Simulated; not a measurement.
# SrOs5: from a guess to a relaxed structure, part 3 of 4

Where does this trial cell of SrOs5 go when cell and atoms are let free?

DFT PBE, scalar-relativistic, plane waves, PAW. The steps go on from the part before.

## 4. Spin check on a coarse mesh

input.yaml reads:

```yaml
crystal:
  lattice:
    - [4.3664972986, 0.0, 0.0]
    - [-2.1832486493, 3.7814975862, 0.0]
    - [0.0, 0.0, 7.2675986463]
  atoms:
    - { symbol: Sr, position: [0.0, 0.0, 0.5] }
    - { symbol: Os, position: [0.3333333333, 0.6666666667, 0.8305320234], spin: 1.0 }
    - { symbol: Os, position: [0.3333333333, 0.6666666667, 0.1694679766], spin: 1.0 }
    - { symbol: Os, position: [0.6666666667, 0.3333333333, 0.1694679766], spin: 1.0 }
    - { symbol: Os, position: [0.6666666667, 0.3333333333, 0.8305320234], spin: 1.0 }
    - { symbol: Os, position: [0.0, 0.0, 0.0], spin: 1.0 }
basis:
  ecutwfc: 420
kpoints:
  mp_grid: { grid: [6, 6, 4] }
hamiltonian:
  xc: pbe
scf:
  occupations: { method: gaussian, width: 0.1 }
  lower_state_search: "off"
output:
  forces: true
  stress: true
  eigenvalues: true
  populations: true
magnetization:
  spin_polarized: true
```

On the command line:

```console
> dft run input.yaml --threads 1 --pin off --max-ram 2560MiB --backend cpu --events-out ev --progress --plain --runs-dir out
```

The program printed, shortened:

```text
[...]
SCF converged after 16 iterations
Magnetization: 1.3403 μB (45.6702 up, 44.3298 down)
Absolute magnetization: 1.3789 μB (∫|ρ↑−ρ↓|, with the PAW one-centre terms)
Spin contamination: 0.0247 ħ² per cell (⟨S²⟩ above its minimum at these occupations)
[...]
       -0.000000      -0.002549       0.000000
        0.000000       0.000000       1.196396
  P = ⅓ Tr σ = 0.3971 GPa (3.971 kbar)
--- Band table (eV; the first three rows and the last of 42) ---
[...]
--- Löwdin populations: 6 sites ---
  site symbol       q [e]    m [muB]
     0     Sr      8.7592     0.0116
     1     Os     16.0189     0.1076
     2     Os     16.0189     0.1076
     3     Os     16.0189     0.1076
     4     Os     16.0189     0.1076
     5     Os     16.0018     0.9005
  spilling = 0.012927 (of n_electrons = 90.000000)
```

Run time: 59 s. Hardware: 1 thread of Intel Xeon at 2.50GHz (Skylake/Cascade Lake), shared host; peak memory 0.53 GiB.

By site:

```
atom  moment in the atom's sphere (μB)  Löwdin electrons
 Sr1                              0.00              8.76
 Os2                              0.09             16.02
 Os3                              0.09             16.02
 Os4                              0.09             16.02
 Os5                              0.09             16.02
 Os6                              0.80             16.00
```

The Löwdin counts miss 1.16 of the 90 electrons, which the atomic orbitals do not span, so they are no charges.

The same cell is solved with trial moments on Os. The largest site moment that stays is 0.80 μB and the cell's total 1.34 μB. The workflow keeps spin only above 0.25 μB on a site, so spin is kept from here on.

## 5. Final relaxation

The end of the coarse run is made exact in the group found at a tolerance of 0.06 Å and reduced to its primitive cell.

input.yaml reads:

```yaml
crystal:
  lattice:
    - [4.3664972986, 0.0, 0.0]
    - [-2.1832486493, 3.7814975862, 0.0]
    - [0.0, 0.0, 7.2675986463]
  atoms:
    - { symbol: Sr, position: [0.0, 0.0, 0.5] }
    - { symbol: Os, position: [0.3333333333, 0.6666666667, 0.8305320234] }
    - { symbol: Os, position: [0.3333333333, 0.6666666667, 0.1694679766] }
    - { symbol: Os, position: [0.6666666667, 0.3333333333, 0.1694679766] }
    - { symbol: Os, position: [0.6666666667, 0.3333333333, 0.8305320234] }
    - { symbol: Os, position: [0.0, 0.0, 0.0], spin: 0.87 }
basis:
  ecutwfc: 420
kpoints:
  mp_grid: { grid: [12, 12, 6] }
hamiltonian:
  xc: pbe
scf:
  occupations: { method: gaussian, width: 0.1 }
output:
  forces: true
  stress: true
  eigenvalues: true
  populations: true
magnetization:
  spin_polarized: true
relax:
  adjacent_minimum: "off"
  f_tol: 0.01
  max_steps: 80
  cell: { stress_tol: 0.05 }
```

On the command line:

```console
> dft run input.yaml --threads 1 --pin off --max-ram 2560MiB --backend cpu --events-out ev --progress --plain --runs-dir out
```

The program printed:

```text
Warning: RAYON_NUM_THREADS=1 ignored (pool sized by the plan → 1); use --threads N
[... 9 set-up lines as earlier in the session ...]
Crystal: 6 atoms, lattice volume = 120.002 Å³
Basis set: ecut = 420 eV, 2335 PW (Γ), exchange–correlation on 60×60×100 points (8 copies of the dense FFT grid, shifted against one another)
Bands: 55, of which v1, the nominal top of the filled ones, is band 45 counted from 1 (44 counted from 0)
[... 1 set-up line as earlier in the session ...]
Space group: P6/mmm (ITA 191), of the structure as read, at distance tolerance 4.9e-5 Å
Magnetic group: BNS 191.233 (UNI 1463), of the structure as read, at distance tolerance 4.9e-5 Å
k-points: 76 of 864
[... 5 set-up lines as earlier in the session ...]
Initial density: superposition of atomic densities (chi_scale 0.1, normalization cell, long waves kept (reshape's long-wave potential 0.11 eV rms))
Starting moments: Σ|m| = 0.87 μB on 1 of 6 sites
[... 2 set-up lines as earlier in the session ...]
SCF iter   1: F=—  HF=-60468.000008 eV  |F-HF|=—  |Δ(HF+E_count)|=         —  Δρ=4.33e-2 (↑4.30e-2 ↓4.33e-2)  dr2=2.95e1  dr2_m=3.83e-2  M=0.957 μB ∫|m|=0.974 μB  β_m=0.30  ethr=3.10e-3  ⟨swp⟩=7.2  Hψ=34984  notcnv=0
Mixer restart at iter 1: flushing history
preconditioner: auto → Kerker (q_TF=auto, 2.601 Å⁻¹)  [metal: Δε(μ)=0.002 eV  Ē_g=7.161 eV  σ=0.100 eV  W_gap=0.01  n_scr=36 (ndim 8)  ℏωp=23.5 eV  f_vac=0.000  D(μ)=8.50/eV (n_scr^D=98)]
spin=Collinear: Kerker preconditioning applied to the charge; magnetization (m = ρ↑ − ρ↓) channel mixes plain (no charge-response kernel on spin).
SCF iter   2: F=—  HF=-60465.354130 eV  |F-HF|=—  |Δ(HF+E_count)|=    2.65e0  Δρ=2.84e-2 (↑2.69e-2 ↓2.84e-2)  dr2=1.35e1  dr2_m=3.32e-2  M=1.041 μB ∫|m|=1.054 μB  β_m=0.56  ethr=3.10e-3  ⟨swp⟩=2.5  Hψ=13071  notcnv=0  defer=360
SCF iter   3: F=—  HF=-60463.288910 eV  |F-HF|=—  |Δ(HF+E_count)|=    2.07e0  Δρ=7.49e-3 (↑7.49e-3 ↓6.13e-3)  dr2=4.57e-1  dr2_m=4.90e-3  M=1.189 μB ∫|m|=1.211 μB  β_m=0.78  ethr=3.10e-3  ⟨swp⟩=3.9  Hψ=18475  notcnv=0  defer=360
SCF iter   4: F=—  HF=-60463.495835 eV  |F-HF|=—  |Δ(HF+E_count)|=   2.07e-1  Δρ=2.85e-3 (↑2.85e-3 ↓2.61e-3)  dr2=5.82e-2  dr2_m=4.32e-4  M=1.241 μB ∫|m|=1.270 μB  β_m=0.89  ethr=5.08e-4  ⟨swp⟩=2.3  Hψ=15228  notcnv=0  defer=360
SCF iter   5: F=—  HF=-60463.496778 eV  |F-HF|=—  |Δ(HF+E_count)|=         —  Δρ=1.24e-3 (↑1.24e-3 ↓9.48e-4)  dr2=1.12e-2  dr2_m=1.95e-4  M=1.286 μB ∫|m|=1.317 μB  β_m=0.89  ethr=6.46e-5  ⟨swp⟩=2.0  Hψ=11563  notcnv=0  defer=361
Mixer restart at iter 5: flushing history
SCF iter   6: F=—  HF=-60463.494122 eV  |F-HF|=—  |Δ(HF+E_count)|=   2.66e-3  Δρ=6.39e-4 (↑5.98e-4 ↓6.39e-4)  dr2=3.09e-3  dr2_m=5.00e-5  M=1.298 μB ∫|m|=1.331 μB  β_m=0.94  ethr=1.24e-5  ⟨swp⟩=2.0  Hψ=11046  notcnv=0  defer=361
SCF iter   7: F=—  HF=-60463.493948 eV  |F-HF|=—  |Δ(HF+E_count)|=   1.74e-4  Δρ=2.95e-4 (↑2.79e-4 ↓2.95e-4)  dr2=8.80e-4  dr2_m=1.33e-5  M=1.305 μB ∫|m|=1.339 μB  β_m=0.97  ethr=3.44e-6  ⟨swp⟩=2.0  Hψ=11966  notcnv=0  defer=361
SCF iter   8: F=—  HF=-60463.493662 eV  |F-HF|=—  |Δ(HF+E_count)|=   2.86e-4  Δρ=1.06e-4 (↑7.75e-5 ↓1.06e-4)  dr2=5.73e-5  dr2_m=7.86e-7  M=1.309 μB ∫|m|=1.344 μB  β_m=0.99  ethr=9.78e-7  ⟨swp⟩=2.0  Hψ=12095  notcnv=0  defer=361
SCF iter   9: F=—  HF=-60463.493724 eV  |F-HF|=—  |Δ(HF+E_count)|=   6.20e-5  Δρ=9.53e-5 (↑3.96e-5 ↓9.53e-5)  dr2=4.83e-5  dr2_m=1.49e-6  M=1.308 μB ∫|m|=1.343 μB  β_m=0.99  ethr=6.36e-8  ⟨swp⟩=2.0  Hψ=12588  notcnv=0  defer=361
SCF iter  10: F=—  HF=-60463.493732 eV  |F-HF|=—  |Δ(HF+E_count)|=   8.36e-6  Δρ=2.07e-5 (↑1.51e-5 ↓2.07e-5)  dr2=5.15e-6  dr2_m=1.13e-7  M=1.308 μB ∫|m|=1.342 μB  β_m=1.00  ethr=5.37e-8  ⟨swp⟩=2.0  Hψ=11575  notcnv=0  defer=361
SCF iter  11: F=—  HF=-60463.493732 eV  |F-HF|=—  |Δ(HF+E_count)|=   4.11e-7  Δρ=1.62e-5 (↑8.04e-6 ↓1.62e-5)  dr2=1.45e-6  dr2_m=2.87e-8  M=1.307 μB ∫|m|=1.342 μB  β_m=1.00  ethr=5.72e-9  ⟨swp⟩=2.0  Hψ=10897  notcnv=0  defer=361
SCF iter  12: F=—  HF=-60463.493732 eV  |F-HF|=—  |Δ(HF+E_count)|=   8.81e-8  Δρ=3.74e-6 (↑3.74e-6 ↓2.88e-6)  dr2=1.38e-7  dr2_m=5.95e-10  M=1.307 μB ∫|m|=1.342 μB  β_m=1.00  ethr=1.61e-9  ⟨swp⟩=2.0  Hψ=11984  notcnv=0  defer=361
SCF iter  13: F=—  HF=-60463.493732 eV  |F-HF|=—  |Δ(HF+E_count)|=   5.92e-9  Δρ=5.01e-7 (↑5.01e-7 ↓4.45e-7)  dr2=1.94e-9  dr2_m=6.21e-11  M=1.307 μB ∫|m|=1.342 μB  β_m=1.00  ethr=1.53e-10  ⟨swp⟩=2.0  Hψ=11550  notcnv=0  defer=361
SCF iter  14: F=-60463.493732 eV  HF=-60463.493732 eV  |F-HF|=4.51e-10  |Δ(HF+E_count)|=  6.69e-10  Δρ=2.63e-7 (↑1.84e-7 ↓2.63e-7)  dr2=5.32e-10  dr2_m=6.59e-12  M=1.307 μB ∫|m|=1.342 μB  ethr=2.15e-12  ⟨swp⟩=9.1  Hψ=28224  notcnv=0
SCF 1 converged in 14 iterations: F = -60463.493732 eV  dr2 = 5.32e-10
relax step   1: F+E_penalty+E_count = -60463.49373165 eV  Δ(F+E_penalty+E_count) = +0.000e0 eV  max|allowed force component| = 1.855e-1 eV/Å  Δτ_max = 0.0000 Å  P = +0.500 GPa  Ω = 120.002 Å³  (14 SCF iters, dr2 threshold 1.00e-7 eV, accepted)
[... 17 lines left out ...]
relax step   2: F+E_penalty+E_count = -60463.50116018 eV  Δ(F+E_penalty+E_count) = -7.429e-3 eV  max|allowed force component| = 1.223e-2 eV/Å  Δτ_max = 0.0030 Å  P = -0.407 GPa  Ω = 120.650 Å³  energy of the carried Pulay correction = -1.967e-4 eV  (8 SCF iters, dr2 threshold 6.00e-7 eV, accepted)
[... 13 lines left out ...]
relax step   3: F+E_penalty+E_count = -60463.50136639 eV  Δ(F+E_penalty+E_count) = -2.062e-4 eV  max|allowed force component| = 3.951e-2 eV/Å  Δτ_max = 0.0014 Å  P = +0.490 GPa  Ω = 120.343 Å³  energy of the carried Pulay correction = -1.037e-4 eV  (8 SCF iters, dr2 threshold 6.00e-7 eV, accepted)
[... 12 lines left out ...]
relax step   4: F+E_penalty+E_count = -60463.50188284 eV  Δ(F+E_penalty+E_count) = -5.165e-4 eV  max|allowed force component| = 1.034e-3 eV/Å  Δτ_max = 0.0011 Å  P = +0.005 GPa  Ω = 120.509 Å³  energy of the carried Pulay correction = -1.540e-4 eV  (7 SCF iters, dr2 threshold 6.00e-7 eV, accepted)
[... 14 lines left out ...]
relax step   5: F+E_penalty+E_count = -60463.50201504 eV  Δ(F+E_penalty+E_count) = -1.322e-4 eV  max|allowed force component| = 1.069e-3 eV/Å  Δτ_max = 0.0000 Å  P = +0.004 GPa  Ω = 120.509 Å³  stress off target by 6.27e-3 GPa  SCF on the basis re-selected at this cell (its energy is not comparable with the rows above)  (8 SCF iters)
basis re-selected at this cell: Δ(F+E_penalty+E_count) = -1.322e-4 eV, ΔP = -0.001 GPa vs the last step (what re-selecting the basis moved, of the pressure what is left beyond the Pulay correction that the steps carried, after the strain that the cell walked since its last selection, with what the two solves' SCF thresholds leave and, on support functions, any second-order correction that the steps lacked; it is no measure of the basis error at this ecutwfc). This SCF's stress stands 6.27e-3 GPa from its target on what of the cell is left free (relax.cell.stress_tol is 5.00e-2 GPa) and its largest allowed force component is 1.07e-3 eV/Å (relax.f_tol is 1.00e-2 eV/Å): within both
SCF converged after 8 iterations
Magnetization: 1.3466 μB (45.6733 up, 44.3267 down)
Absolute magnetization: 1.3816 μB (∫|ρ↑−ρ↓|, with the PAW one-centre terms)
Spin contamination: 0.0281 ħ² per cell (⟨S²⟩ above its minimum at these occupations)
Per-site moments (μB) at R_I (Å): [(-0.00020598742042270802, 1.4404644867556327), (0.09442252694048, 1.0289669395907066), (0.0944225269404797, 1.0289669395907066), (0.09442252694047988, 1.0289669395907066), (0.09442252694047969, 1.0289669395907066), (0.8025624773021452, 1.1573591792481894)]
Free energy (F): -60463.502015 eV
Harris-Foulkes:  -60463.502015 eV  (|F-HF|=7.28e-12)
Internal energy: -60463.473799 eV  (E = F + TS)
E sigma→0 (E₀):  -60463.487907 eV
Entropy (-TS):   -0.028216 eV (-4.703 meV/atom)
Fermi energy:    16.823320 eV
--- Per-component energies (eV) ---
  E_band       = -1033.518903
  E_kinetic    = 3050.459136
  E_local      = -10398.691116  (includes V_loc(G=0)·N_el)
  E_nonlocal   = 195.125500
  E_hartree    = 4391.771711
  E_xc         = -1501.977332
  E_vxc        = -1575.574775  (∫ρ·V_xc dr)
  E_paw        = -47753.844929  (= ΣΔE_a)
  E_vpaw       = -1088.380793  (= ΣTr[D̂ρ^β])
  E_aug_tail   = -0.000358  (compensation charges beyond the density's cutoff)
  E_ewald      = -8446.316411
  E_smearing   = -0.028216  (= −TS)
  E_closure    = 0.000000  (closes the sum)
  Σ components = -60463.502015   (vs F -60463.502015, Δ=0.00e0)
--- Forces (eV/Å), atoms counted from 1 ---
  atom   1  Sr     0.00000000     0.00000000     0.00000000
  atom   2  Os     0.00000000     0.00000000    -0.00106924
  atom   3  Os     0.00000000    -0.00000000     0.00106924
  atom   4  Os    -0.00000000    -0.00000000     0.00106924
  atom   5  Os    -0.00000000     0.00000000    -0.00106924
  atom   6  Os     0.00000000     0.00000000     0.00000000
  max |Σ_I F_I| component: 1.39e-17 eV/Å
--- Stress (GPa, compression-positive) ---
        0.002413       0.000000       0.000000
        0.000000       0.002413       0.000000
        0.000000       0.000000       0.006268
  P = ⅓ Tr σ = 0.0037 GPa (0.037 kbar)
--- Band table (eV; the first three rows and the last of 152) ---
  k-point 0 ↑: bands = ["-69.6129", "-69.5583", "-69.4781", "-69.4622", "-69.4315", "-29.4284", "-29.3664", "-29.3664", "-29.2891", "-29.2891", "-29.2251", "-29.0524", "-29.0524", "-29.0112", "-28.7758", "-28.6321", "-28.5480", "-28.5480", "-28.5110", "-28.5110", "-17.8228", "0.1434", "0.1466", "0.1466", "7.5886", "10.6530", "10.6530", "10.7395", "11.4224", "12.2792", "12.2792", "13.3676", "13.3676", "13.5651", "13.6470", "14.1547", "14.1547", "14.4161", "14.4161", "15.2419", "15.2419", "15.3778", "15.3778", "16.1056", "16.2220", "16.2220", "16.3110", "16.6576", "16.6576", "18.6753", "19.2363", "19.2363", "20.8619", "20.8619", "21.3931"]
[... 3 lines left out ...]
--- Relaxed structure (4 steps of the walk, 4 accepted, 1 SCFs on fresh bases) ---
  F+E_penalty+E_count = -60463.50201504 eV   max|allowed force component| = 1.069e-3 eV/Å   (the final SCF, on the basis selected at the relaxed cell)
  cell:  # Å, volume = 120.5088 Å³
    - [4.353092370394628, 0.0, 0.0]
    - [-2.176546185197314, 3.7698885777819666, 0.0]
    - [0.0, 0.0, 7.34331598158687]
  atoms:
    - { symbol: Sr, position: [-5.871110274747602e-36, -1.9629405612041869e-35, 0.5] }
    - { symbol: Os, position: [0.33333333333333337, 0.6666666666666667, 0.8301540261679142] }
    - { symbol: Os, position: [0.33333333333333337, 0.6666666666666667, 0.16984597383208597] }
    - { symbol: Os, position: [0.6666666666666667, 0.33333333333333337, 0.16984597383208597] }
    - { symbol: Os, position: [0.6666666666666667, 0.33333333333333337, 0.8301540261679142] }
    - { symbol: Os, position: [6.949047381143309e-36, 3.7136713320079146e-36, 0.0] }
--- Löwdin populations: 6 sites ---
  site symbol       q [e]    m [muB]
     0     Sr      8.7606     0.0050
     1     Os     16.0170     0.1092
     2     Os     16.0170     0.1092
     3     Os     16.0170     0.1092
     4     Os     16.0170     0.1092
     5     Os     15.9943     0.9094
  spilling = 0.013078 (of n_electrons = 90.000000)
```

Run time: 13 min. Hardware: 1 thread of Intel Xeon at 2.50GHz (Skylake/Cascade Lake), shared host; peak memory 0.93 GiB.

Relaxation path:

| step | energy from step 1 (eV/cell) | largest force component (eV/Å) | pressure (GPa) | volume (Å³) |
| --- | --- | --- | --- | --- |
| 1 | 0.0000 | 0.1855 | 0.50 | 120.00 |
| 2 | -0.0074 | 0.0122 | -0.41 | 120.65 |
| 3 | -0.0076 | 0.0395 | 0.49 | 120.34 |
| 4 | -0.0082 | 0.0010 | 0.01 | 120.51 |
| 5 | -0.0083 | 0.0011 | 0.00 | 120.51 |

Step 1 is the start. Step 5 repeats the geometry before it on a plane-wave basis chosen anew for that cell, so its energy need not be comparable with the rows above.

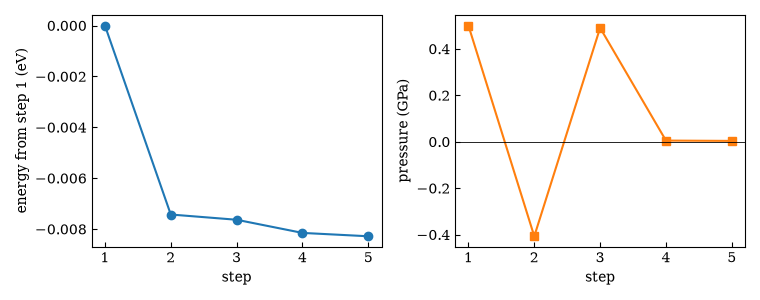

Energy and pressure along the relaxation.

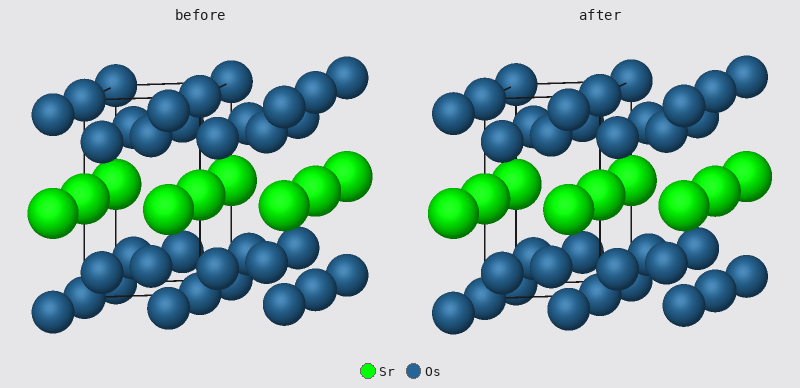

Before and after, at one scale. The change is too small to see at this scale.

|  | before | after | change |
| --- | --- | --- | --- |
| a (Å) | 4.366 | 4.353 | -0.3 % |
| b (Å) | 4.366 | 4.353 | -0.3 % |
| c (Å) | 7.268 | 7.343 | +1.0 % |
| volume (Å³/atom) | 20.00 | 20.08 | +0.4 % |
| shortest distance (Å) | 2.463 | 2.494 | +1.3 % |
| space group (0.01 Å) | P6/mmm | P6/mmm | same |

The run keeps the 24 symmetry operations of the start, so it could not have lowered the symmetry.

Site by site:

```csv
atom,moment in the atom's sphere (μB),Löwdin electrons
Sr1,0.00,8.76
Os2,0.09,16.02
Os3,0.09,16.02
Os4,0.09,16.02
Os5,0.09,16.02
Os6,0.80,15.99
```

The Löwdin counts miss 1.18 of the 90 electrons, which the atomic orbitals do not span, so they are no charges.

(Continued in part 4 of 4.)
